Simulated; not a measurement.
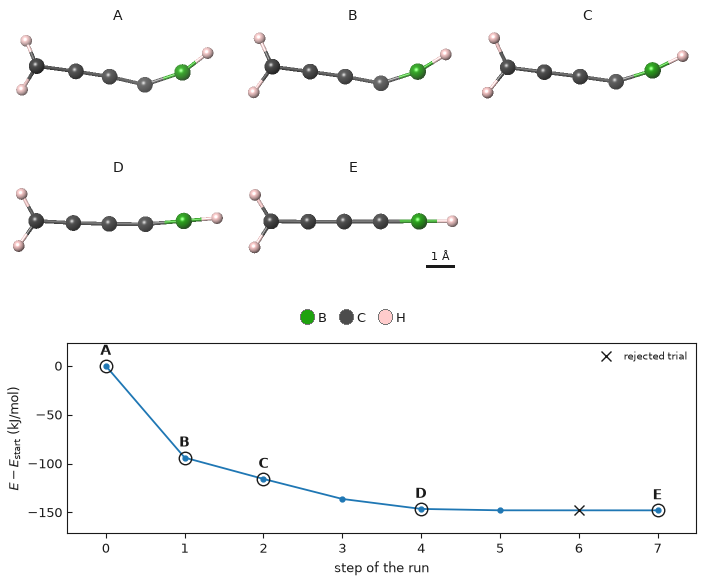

Frames of a relaxation of C$_{4}$H$_{3}$B, marked on the history of the run. The picture is a ball-and-stick view, seen face on.



These are results of RKS PBE-D4/def2-SVP, not measurements.

Input file:
```yaml
crystal:
  periodic: [false, false, false]
  atoms:
    - {symbol: B, position_ang: [-3.034361, -2.172317, -0.202243]}
    - {symbol: C, position_ang: [-1.897428, -1.442693, -0.659562]}
    - {symbol: C, position_ang: [-0.893789, -0.675732, -0.278635]}
    - {symbol: C, position_ang: [0.074572, 0.045909, -0.015141]}
    - {symbol: C, position_ang: [1.201371, 0.888523, 0.258569]}
    - {symbol: H, position_ang: [-3.744276, -2.753489, 0.491126]}
    - {symbol: H, position_ang: [1.936592, 0.405299, 0.908953]}
    - {symbol: H, position_ang: [1.705144, 1.097467, -0.694476]}
basis:
  gaussian: {orbitals: def2-SVP}
hamiltonian: {xc: pbe, dispersion: d4}
relax: {f_tol: 0.03, max_steps: 250}
```

Run as
```bash
dft run in.yaml --threads 2 --pin off --events-out ev --progress --plain --max-ram 4352MiB
```

Describe the path.

Answer. The atom that moves furthest after the best rigid fit is H6 (0.69 Å). Largest moves by element: H 0.69 Å, C 0.60 Å, B 0.13 Å. Among the contacts that change: C4–C5 1.433 → 1.331 Å, C3–C4 1.236 → 1.287 Å, B1–C2 1.426 → 1.376 Å, B1–H6 1.150 → 1.191 Å. Bond angles that change, for instance: B1–C2–C3 144.2° → 179.6°, C2–B1–H6 160.7° → 179.7°, C4–C5–H8 107.9° → 122.0°. After 6 accepted moves (7 points after the start) the energy has fallen by 148.0 kJ/mol. Largest force component: 5.5 eV/Å at the start, 0.03 eV/Å at the end. The line search rejected the trial step at point 6 of the run, counted from 0. The forces were under the threshold at step 5 (counted from 0), but the run went on from there. From step 0 to 1: H8 moves most (0.19 Å), energy −93.9 kJ/mol. From step 1 to 2: C5 moves most (0.20 Å), energy −21.8 kJ/mol. From step 2 to 4: H6 moves most (0.39 Å), energy −30.7 kJ/mol. From step 4 to 7: H6 moves most (0.13 Å), energy −1.47 kJ/mol.

Cost: the run behind this (8 atoms in its input) took 11 s (wall time) on 2 threads of Arm Neoverse V1. The host was shared with other jobs. The program was a development build.
